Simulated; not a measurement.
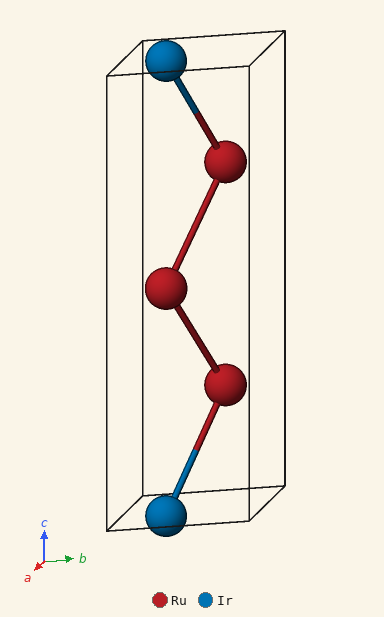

Drawn in the ball-and-stick manner and seen slightly off an axis. The outline marks the conventional unit cell. Cell: a = 2.73 Å, b = 2.73 Å, c = 8.65 Å, α = 90.00°, β = 90.00°, γ = 120.00°.

The structure comes from a structure type filled with these elements by a generator (whether the compound takes this form wasn't checked). Earlier steps of the study may have refined or changed the cell and positions. It went into a calculation with the program.

Question: Caption:

Answer: Chemical formula IrRu$_{3}$. Its lattice is primitive hexagonal, its space group P-6m2 (No. 187). Atoms per cell: 4 (1 Ir, 3 Ru). Each Ir has six Ru and six Ir in an anticuboctahedral arrangement (about 2.7 Å to Ru, 2.7 Å to Ir). Ru takes two kinds of site: 2h with nine Ru and three Ir in an anticuboctahedral arrangement (about 2.6 to 2.7 Å to Ru, 2.7 Å to Ir); 1f with twelve Ru in an anticuboctahedral arrangement at about 2.6 to 2.7 Å. The bonds build a three-dimensional framework.

Results below were computed with an electronic-structure code, DFT LDA, scalar-relativistic, plane waves, PAW; the settings were a 420 eV plane-wave basis, Brillouin-zone sampling on an 18×18×6 mesh, Gaussian smearing of 0.1 eV, no spin polarisation.

Question: What is the electronic character?

Answer: A metal: bands cross the Fermi level.

Question: How charged are the atoms, by the Bader scheme?

Answer: Ir -0.20 e; Ru +0.02 to +0.09 e.

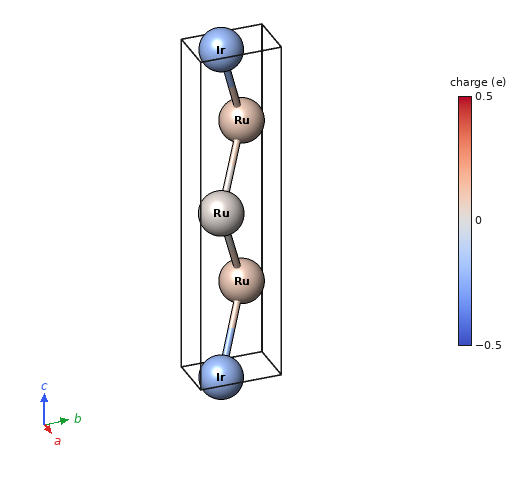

The atoms coloured by those charges. The run's cell of 4 atoms is drawn.

Question: Do the forces and the stress vanish for this geometry?

Answer: No. The largest force is 0.03 eV/Å, on Ru. The pressure is -16.5 GPa, so the cell would contract.
